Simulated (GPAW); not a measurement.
# A 9-layer slab of Pb(110): work function by functional and basis

Wanted: work functions and dipole of a 9-layer slab of Pb(110), with the cost of each level.

Main program and level: GPAW 26.7.0; GPAW, PAW setups; slab in vacuum, relaxation, in the first sound run; inputs show where later runs differ.

### 1. Set-up

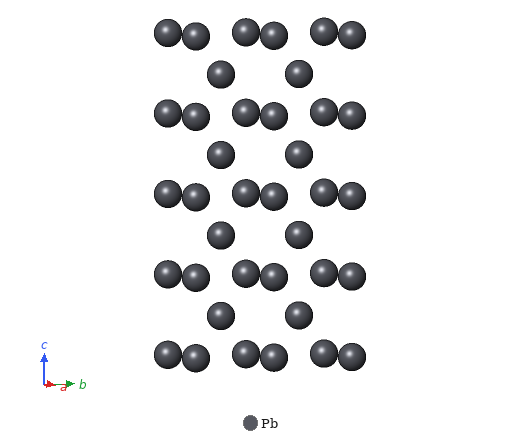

Start, viewed from the side, with the c axis up; lead dark grey. 1×2×1 cells are drawn. Some periodic images of atoms are drawn too.

The cell holds 9 atoms: 9 Pb. Its edges and angles: a = 4.950 Å, b = 3.500 Å, c = 32.001 Å, α = 90.0°, β = 90.0°, γ = 90.0°. Vacuum lies along c.

### 2. Relaxing the atoms

Forces are removed first; all later runs use this geometry. The lowest 4 atoms are held at bulk positions and keep their forces.

Input file run.py:

```python
import json
import numpy as np
from ase import Atoms
from ase.constraints import FixAtoms
from ase.optimize import BFGS
from gpaw import GPAW, PW

slab = Atoms(
    ['Pb', 'Pb', 'Pb', 'Pb', 'Pb', 'Pb', 'Pb', 'Pb', 'Pb'],
    positions=[
        [0.00000, 0.00000, 9.00000],
        [2.47500, 1.75009, 10.75009],
        [0.00000, 0.00000, 12.50018],
        [2.47500, 1.75009, 14.25027],
        [0.00000, 0.00000, 16.00036],
        [2.47500, 1.75009, 17.75045],
        [0.00000, 0.00000, 19.50054],
        [2.47500, 1.75009, 21.25062],
        [0.00000, 0.00000, 23.00071]],
    cell=[[4.95, 0.0, 0.0], [0.0, 3.50018, 0.0], [0.0, 0.0, 32.00071]],
    pbc=[True, True, False])

slab.calc = GPAW(mode=PW(400), xc='PBE', kpts={'size': (7, 9, 1), 'gamma': True},
                 occupations={'name': 'fermi-dirac', 'width': 0.1}, nbands='200%',
                 convergence={'density': 1e-05}, maxiter=200,
                 poissonsolver={'dipolelayer': 'xy'},
                 symmetry={'tolerance': 1e-3, 'extra_ids': [1, 1, 1, 1, 0, 0, 0, 0, 0]}, txt='slab.txt')
result = {}
slab.set_constraint(FixAtoms([0, 1, 2, 3]))
path = []
opt = BFGS(slab, maxstep=0.2)
opt.attach(lambda: path.append((slab.get_potential_energy(), slab.positions.tolist(), slab.get_forces().tolist())))
result['relaxed'] = bool(opt.run(fmax=0.03, steps=40))
result['path'] = path
energy = slab.get_potential_energy()
fermi = slab.calc.get_fermi_level()
v = slab.calc.get_electrostatic_potential().mean((0, 1)) - fermi
n = slab.calc.get_pseudo_density().mean((0, 1))
L = slab.cell[2, 2]
z = np.arange(len(v)) * L / len(v)
low, high = slab.positions[:, 2].min(), slab.positions[:, 2].max()
below, above = np.interp([low - 6.8, high + 6.8], z, v)
slopes = [np.interp(x, z, np.gradient(v, z)) for x in (low - 6.8, high + 6.8)]
eps = np.array([[slab.calc.get_eigenvalues(k, s) for k in range(len(slab.calc.get_ibz_k_points()))]
                for s in range(slab.calc.get_number_of_spins())]) - fermi
top, bottom = eps[eps < 0].max(), eps[eps > 0].min()
dipole = slab.get_dipole_moment()[2]
print(f'energy {energy:.4f} eV, Fermi level {fermi:.4f} eV, dipole {dipole:.5f} e A')
print(f'potential 6.8 A off the faces, from the Fermi level: lower {below:.4f} eV, upper {above:.4f} eV')
print(f'slope of the potential there: lower {slopes[0]:.5f}, upper {slopes[1]:.5f} eV/A')
print(f'nearest levels on the mesh: {top:.4f} and {bottom:.4f} eV')
print('magnetic moment', round(slab.get_magnetic_moment(), 3))
result.update(energy=energy, fermi=fermi, dipole=dipole, below=below, above=above, slopes=slopes, edges=[top, bottom],
              z=z.tolist(), v=v.tolist(), n=n.tolist(), positions=slab.positions.tolist(),
              forces=slab.get_forces(apply_constraint=False).tolist(), moments=slab.get_magnetic_moments().tolist())
json.dump(result, open('result.json', 'w'))
```

Command:

```sh
> OMP_NUM_THREADS=1 OPENBLAS_NUM_THREADS=1 python run.py
```

The log of the run:

```text
Step          Energy          fmax
BFGS:    0      -32.822112        0.366996
BFGS:    1      -32.826392        0.356584
BFGS:    2      -32.874120        0.217044
BFGS:    3      -32.879810        0.127853
BFGS:    4      -32.880284        0.124724
BFGS:    5      -32.881285        0.113689
BFGS:    6      -32.882922        0.106613
BFGS:    7      -32.885245        0.110273
BFGS:    8      -32.886620        0.079842
BFGS:    9      -32.887069        0.080195
BFGS:   10      -32.887277        0.086785
BFGS:   11      -32.887638        0.091970
BFGS:   12      -32.888469        0.083915
BFGS:   13      -32.889991        0.084111
BFGS:   14      -32.892117        0.109077
BFGS:   15      -32.893518        0.099435
BFGS:   16      -32.894152        0.075970
BFGS:   17      -32.894395        0.061236
BFGS:   18      -32.894963        0.058068
BFGS:   19      -32.895835        0.061339
BFGS:   20      -32.896708        0.041348
BFGS:   21      -32.897092        0.021986
energy -32.8074 eV, Fermi level 1.9027 eV, dipole -0.00536 e A
potential 6.8 A off the faces, from the Fermi level: lower 3.6257 eV, upper 3.6898 eV
slope of the potential there: lower -0.00010, upper 0.00008 eV/A
nearest levels on the mesh: -0.0234 and 0.0189 eV
magnetic moment 0.0
```

Wall time 3.8 h (1 thread of Arm Neoverse V2, shared host); peak memory 0.76 GiB.

Step by step:

| step | energy less that of the first step (eV) | largest force (eV/Å) |
| --- | --- | --- |
| 1 | 0.0000 | 0.3670 |
| 2 | -0.0045 | 0.3566 |
| 3 | -0.0574 | 0.2170 |
| 4 | -0.0620 | 0.1279 |
| 5 | -0.0626 | 0.1247 |
| 6 | -0.0638 | 0.1137 |
| 7 | -0.0655 | 0.1066 |
| 8 | -0.0676 | 0.1103 |
| 9 | -0.0686 | 0.0798 |
| 10 | -0.0688 | 0.0802 |
| 11 | -0.0689 | 0.0868 |
| 12 | -0.0690 | 0.0920 |
| 13 | -0.0696 | 0.0839 |
| 14 | -0.0707 | 0.0841 |
| 15 | -0.0724 | 0.1091 |
| 16 | -0.0737 | 0.0994 |
| 17 | -0.0743 | 0.0760 |
| 18 | -0.0746 | 0.0612 |
| 19 | -0.0752 | 0.0581 |
| 20 | -0.0759 | 0.0613 |
| 21 | -0.0763 | 0.0413 |
| 22 | -0.0764 | 0.0220 |

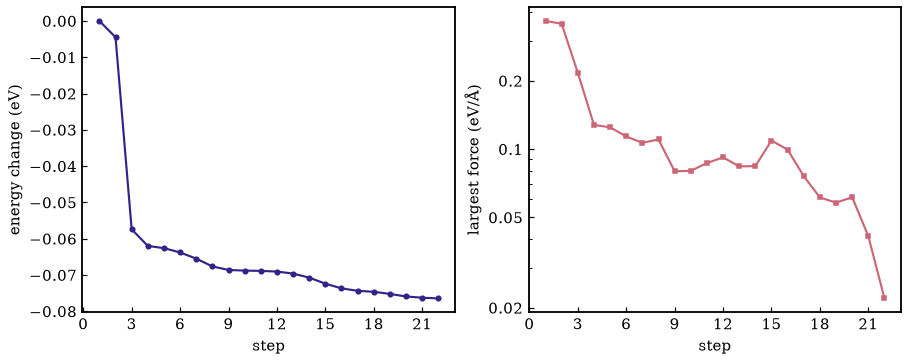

Energy and largest force along the relaxation.

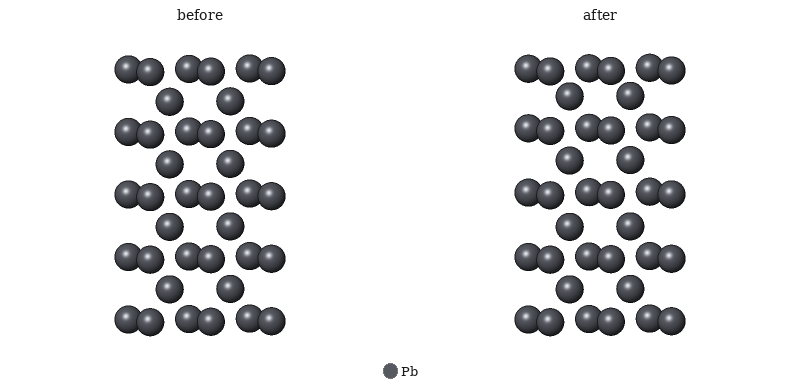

Before and after, at one scale.

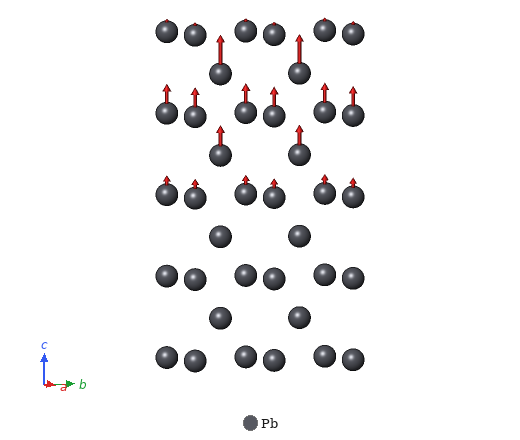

Displacements in the relaxation, exaggerated; the longest in the cell stands for 0.30 Å. 1×2×1 cells are drawn. Some periodic images of atoms are drawn too.

The atoms that moved most (Å):

| atom | dx | dy | dz | length |
| --- | --- | --- | --- | --- |
| Pb8 | 0.000 | 0.000 | 0.303 | 0.303 |
| Pb6 | 0.000 | 0.000 | 0.212 | 0.212 |
| Pb7 | 0.000 | 0.000 | 0.204 | 0.204 |
| Pb5 | 0.000 | 0.000 | 0.103 | 0.103 |
| Pb9 | 0.000 | 0.000 | 0.038 | 0.038 |

Final coordinates:

```
Pb
1.0
     4.95000    0.00000    0.00000
     0.00000    3.50018    0.00000
     0.00000    0.00000   32.00071
Pb
9
Direct
  0.00000 0.00000 0.28124
  0.50000 0.50000 0.33593
  0.00000 0.00000 0.39062
  0.50000 0.50000 0.44531
  0.00000 0.00000 0.50320
  0.50000 0.50000 0.56130
  0.00000 0.00000 0.61576
  0.50000 0.50000 0.67354
  0.00000 0.00000 0.71994
```

Numbers from this step:

* dipole along the normal: -0.005360 e·Å
* levels nearest the Fermi level on the mesh: -0.02342, 0.01889 eV from the Fermi level
* upper work function: 3.690 eV
* lower work function: 3.626 eV

The electrostatic potential energy of an electron (without an applied field's), less the Fermi level, planar mean oscillates, so the rows of the table below give means over windows of 1.71 Å about each position, cut where the curve ends. Its maxima inside the range that stand out by 2 % of the span (Å: eV): 9.9: -3.30, 11.6: -3.31, 13.3: -3.38, 15.1: -2.50, 17.1: -2.44, 18.9: -3.42, 20.6: -2.50, 22.3: -6.07. Its minima: 9.0: -12.2, 10.8: -12.4, 12.5: -12.6, 14.3: -12.4, 16.1: -12.4, 17.9: -12.4, 19.7: -12.5, 21.5: -12.7, 23.0: -12.6.

The electrostatic potential energy of an electron (without an applied field's), less the Fermi level, planar mean by z; means over each step:

```csv
z (Å),"electrostatic potential energy of an electron (without an applied field's), less the Fermi level, planar mean (eV)"
0.85,3.63
2.56,3.63
4.28,3.62
5.98,3.59
7.70,1.28
9.41,-7.40
11.12,-7.59
12.82,-7.70
14.54,-7.36
16.25,-7.35
17.96,-7.57
19.66,-7.59
21.38,-7.83
23.09,-7.55
24.79,2.91
26.50,3.68
28.21,3.69
29.93,3.69
31.64,3.69
```

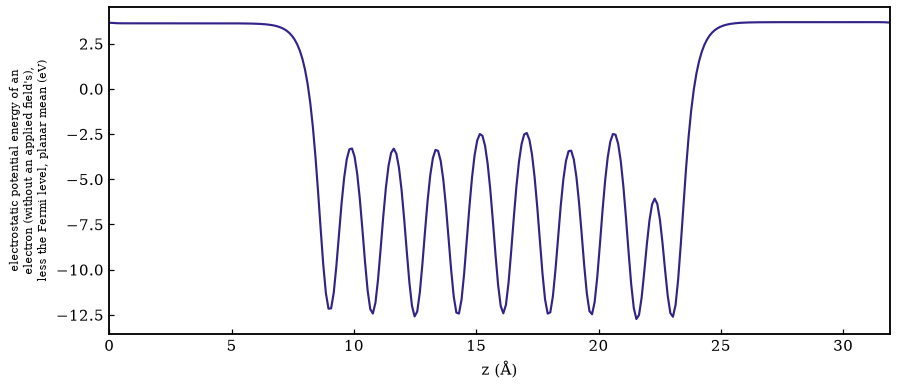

Electrostatic potential energy of an electron (without an applied field's), less the Fermi level, planar mean against z.

The pseudo valence density, planar mean oscillates, so the rows of the table below give means over windows of 2 Å about each position, cut where the curve ends. Its maxima inside the range that stand out by 2 % of the span (Å: e/Å³): 9.0: 0.744, 10.7: 0.745, 12.6: 0.741, 14.3: 0.755, 16.0: 0.725, 17.9: 0.755, 19.6: 0.743, 21.5: 0.776, 23.0: 0.763. Its minima: 9.8: 0.259, 11.5: 0.266, 13.4: 0.262, 15.1: 0.227, 17.1: 0.226, 18.8: 0.264, 20.7: 0.232, 22.4: 0.363.

Pseudo valence density, planar mean against z; means over each step:

```
z (Å)  pseudo valence density, planar mean (e/Å³)
    4                                      1.5e-5
    6                                     0.00152
    8                                       0.203
   10                                       0.485
   12                                       0.466
   14                                       0.439
   16                                       0.422
   18                                       0.431
   20                                       0.432
   22                                       0.536
   24                                       0.219
   26                                     0.00166
   28                                      1.5e-5
```

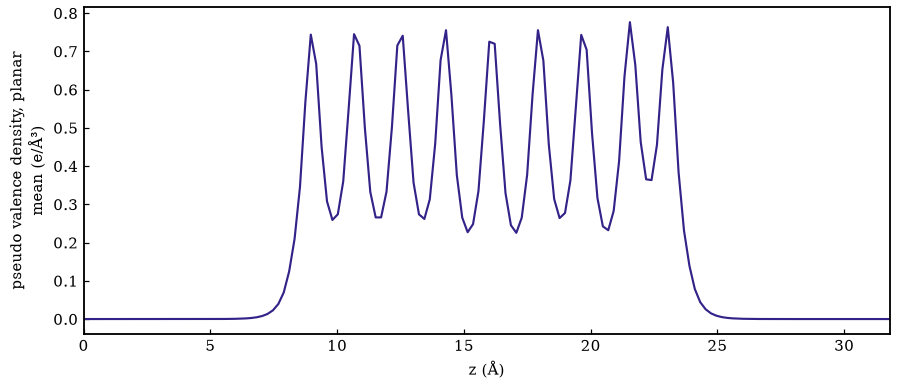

Pseudo valence density, planar mean against z.

The relaxation lowered the energy of the cell by 0.0764 eV (energies extrapolated to zero smearing; the optimiser's log prints free energies). The largest force left on a free atom is 0.022 eV/Å.

### 3. Plane waves, PBE

The work function is the vacuum plateau of the electrostatic potential less the Fermi level; a dipole layer lets the two faces have plateaus of their own.

This step: GPAW, PAW setups; slab in vacuum (GPAW 26.7.0).

run.py, as its differences from that of step 2:

```diff
@@ -3,4 +3,2 @@
 from ase import Atoms
-from ase.constraints import FixAtoms
-from ase.optimize import BFGS
 from gpaw import GPAW, PW
@@ -14,7 +12,7 @@
         [2.47500, 1.75009, 14.25027],
-        [0.00000, 0.00000, 16.00036],
-        [2.47500, 1.75009, 17.75045],
-        [0.00000, 0.00000, 19.50054],
-        [2.47500, 1.75009, 21.25062],
-        [0.00000, 0.00000, 23.00071]],
+        [0.00000, 0.00000, 16.10286],
+        [2.47500, 1.75009, 17.96211],
+        [0.00000, -0.00000, 19.70485],
+        [2.47500, 1.75009, 21.55375],
+        [-0.00000, -0.00000, 23.03867]],
     cell=[[4.95, 0.0, 0.0], [0.0, 3.50018, 0.0], [0.0, 0.0, 32.00071]],
@@ -26,10 +24,4 @@
                  poissonsolver={'dipolelayer': 'xy'},
-                 symmetry={'tolerance': 1e-3, 'extra_ids': [1, 1, 1, 1, 0, 0, 0, 0, 0]}, txt='slab.txt')
+                 symmetry={'tolerance': 1e-3}, txt='slab.txt')
 result = {}
-slab.set_constraint(FixAtoms([0, 1, 2, 3]))
-path = []
-opt = BFGS(slab, maxstep=0.2)
-opt.attach(lambda: path.append((slab.get_potential_energy(), slab.positions.tolist(), slab.get_forces().tolist())))
-result['relaxed'] = bool(opt.run(fmax=0.03, steps=40))
-result['path'] = path
 energy = slab.get_potential_energy()
```

The log of the run:

```text
energy -32.8074 eV, Fermi level 1.9027 eV, dipole -0.00578 e A
potential 6.8 A off the faces, from the Fermi level: lower 3.6263 eV, upper 3.6892 eV
slope of the potential there: lower -0.00007, upper 0.00005 eV/A
nearest levels on the mesh: -0.0234 and 0.0189 eV
magnetic moment 0.0
```

It took 20 min on 1 thread; peak memory 0.74 GiB.

Numbers from this step:

- dipole along the normal: -0.005784 e·Å
- levels nearest the Fermi level on the mesh: -0.02344, 0.01893 eV from the Fermi level
- upper work function: 3.689 eV

The electrostatic potential energy of an electron (without an applied field's), less the Fermi level, planar mean oscillates, so the rows of the table below give means over windows of 1.71 Å about each position, cut where the curve ends. Its maxima inside the range that stand out by 2 % of the span (Å: eV): 9.9: -3.30, 11.6: -3.31, 13.3: -3.38, 15.1: -2.50, 17.1: -2.44, 18.9: -3.42, 20.6: -2.50, 22.3: -6.07. Its minima: 9.0: -12.2, 10.8: -12.4, 12.5: -12.6, 14.3: -12.4, 16.1: -12.4, 17.9: -12.4, 19.7: -12.5, 21.5: -12.7, 23.0: -12.6.

Table of electrostatic potential energy of an electron (without an applied field's), less the Fermi level, planar mean by z; means over each step:

| z (Å) | electrostatic potential energy of an electron (without an applied field's), less the Fermi level, planar mean (eV) |
| --- | --- |
| 0.85 | 3.63 |
| 2.56 | 3.63 |
| 4.28 | 3.63 |
| 5.98 | 3.59 |
| 7.70 | 1.28 |
| 9.41 | -7.40 |
| 11.12 | -7.59 |
| 12.82 | -7.70 |
| 14.54 | -7.36 |
| 16.25 | -7.35 |
| 17.96 | -7.57 |
| 19.66 | -7.59 |
| 21.38 | -7.83 |
| 23.09 | -7.55 |
| 24.79 | 2.91 |
| 26.50 | 3.68 |
| 28.21 | 3.69 |
| 29.93 | 3.69 |
| 31.64 | 3.69 |

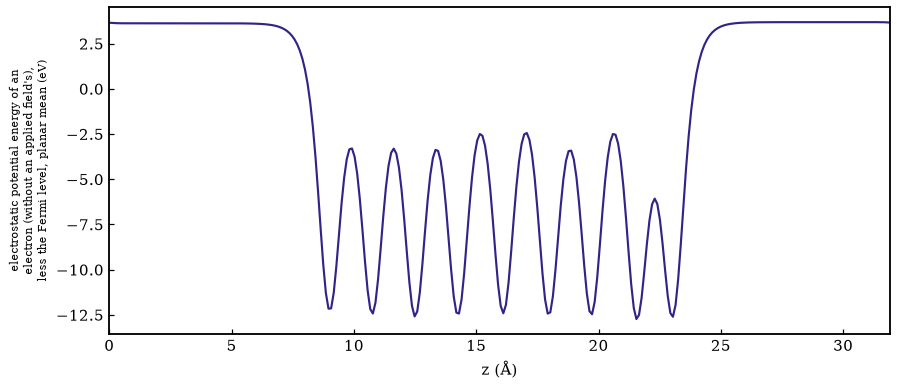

Electrostatic potential energy of an electron (without an applied field's), less the Fermi level, planar mean, plotted against z.

The pseudo valence density, planar mean oscillates, so the rows of the table below give means over windows of 2.5 Å about each position, cut where the curve ends. Its maxima inside the range that stand out by 2 % of the span (Å: e/Å³): 9.0: 0.744, 10.7: 0.745, 12.6: 0.741, 14.3: 0.755, 16.0: 0.725, 17.9: 0.755, 19.6: 0.743, 21.5: 0.776, 23.0: 0.763. Its minima: 9.8: 0.259, 11.5: 0.266, 13.4: 0.262, 15.1: 0.227, 17.1: 0.226, 18.8: 0.264, 20.7: 0.232, 22.4: 0.363.

Table of pseudo valence density, planar mean by z; means over each step:

| z (Å) | pseudo valence density, planar mean (e/Å³) |
| --- | --- |
| 2.5 | 8.5e-7 |
| 5.0 | 2.1e-4 |
| 7.5 | 0.0968 |
| 10.0 | 0.504 |
| 12.5 | 0.415 |
| 15.0 | 0.479 |
| 17.5 | 0.435 |
| 20.0 | 0.417 |
| 22.5 | 0.529 |
| 25.0 | 0.0323 |
| 27.5 | 6.6e-5 |

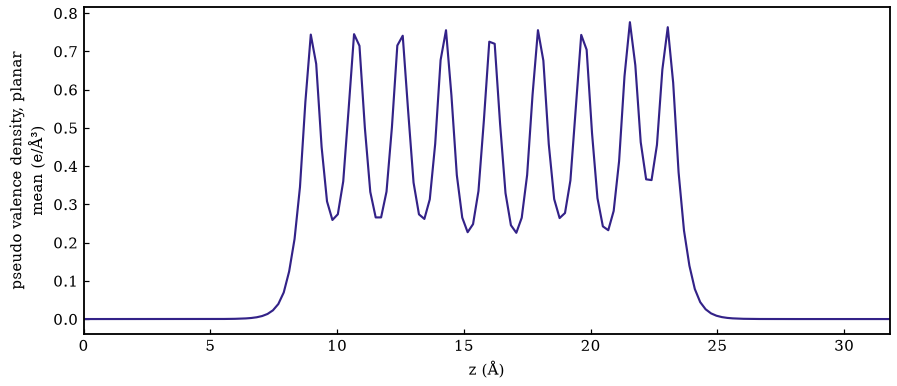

Pseudo valence density, planar mean against z.

Force by atom:

```
atom  x (eV/Å)  y (eV/Å)  z (eV/Å)   size
 Pb1     0.000     0.000     0.381  0.381
 Pb2     0.000     0.000    -0.333  0.333
 Pb3     0.000     0.000    -0.111  0.111
 Pb4     0.000     0.000     0.066  0.066
 Pb5     0.000     0.000    -0.012  0.012
 Pb6     0.000     0.000    -0.001  0.001
 Pb7     0.000     0.000     0.005  0.005
 Pb8     0.000     0.000    -0.014  0.014
 Pb9     0.000     0.000     0.018  0.018
```

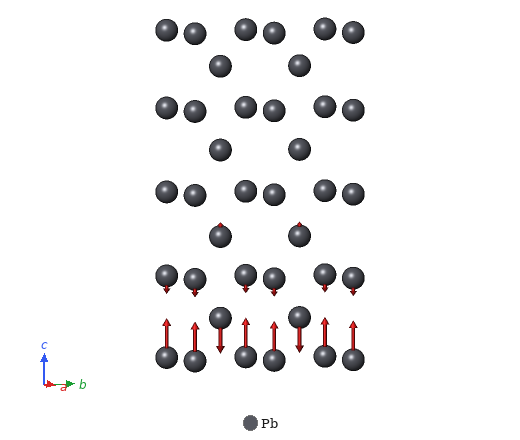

Force as arrows, the longest 0.381 eV/Å. 1×2×1 cells are drawn. Some periodic images of atoms are drawn too.

The potential is flat to 6.9e-5 eV/Å where it is read, so the vacuum is wide enough.

(Continued in part 2 of 2.)

[Logs are printed without paths, hosts, clocks, repeated set-up lines and the standing remarks that a program may print on its own settings, such as how far it seeks lower states.]

[Hosts, paths, dates, database ids (printed as entryN), source tags and the programs' standing remarks are cut or masked in the printed files.]
